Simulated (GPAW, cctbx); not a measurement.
# Convergence of structure factors with the cutoff: CsHgBr₃

CsHgBr₃ (space group Pm3̄m, No. 221); a = 5.690 Å. Three structure factors of the conventional cell, by PBE in GPAW, with cutoffs from 250 eV to 750 eV on a 4 × 4 × 4 mesh. The geometry is the one relaxed with PBE.

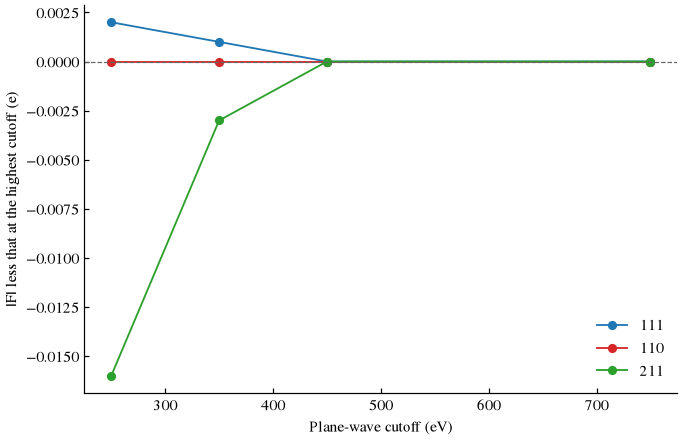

At 250 eV the worst of the three is off by 0.016 e from the last run. From 350 eV on, all three stay within 0.005 e of it. Bonding changes these structure factors by 0.44, 0.38 and 0.12 e.

Values given without a source come from calculations.

Run times and hardware (CsHgBr3), on shared hosts:

| program | run | level | atoms | k-mesh | cutoff | hardware | runs | wall time |
| --- | --- | --- | --- | --- | --- | --- | --- | --- |
| GPAW | SCF and density | PBE | 5 | 4×4×4 | 450 eV | 4 MPI ranks of Intel Xeon Platinum 8488C (Sapphire Rapids) | 1 | 9.1 s |
| GPAW | SCF and density | PBE | 5 | 4×4×4 | 250 eV | 4 MPI ranks of Intel Xeon Platinum 8488C (Sapphire Rapids) | 1 | 6.3 s |
| GPAW | SCF and density | PBE | 5 | 4×4×4 | 350 eV | 4 MPI ranks of Intel Xeon Platinum 8488C (Sapphire Rapids) | 1 | 7.2 s |
| cctbx | structure factors | – | – | – | – | 1 thread of Intel Xeon Platinum 8488C (Sapphire Rapids) | 2 | 0.21 to 0.22 s each |
| GPAW | SCF and density | PBE | 5 | 4×4×4 | 750 eV | 4 MPI ranks of Intel Xeon Platinum 8488C (Sapphire Rapids) | 1 | 15 s |

Each time is that of one step. Some steps read the files of earlier runs, which need not all be listed here.
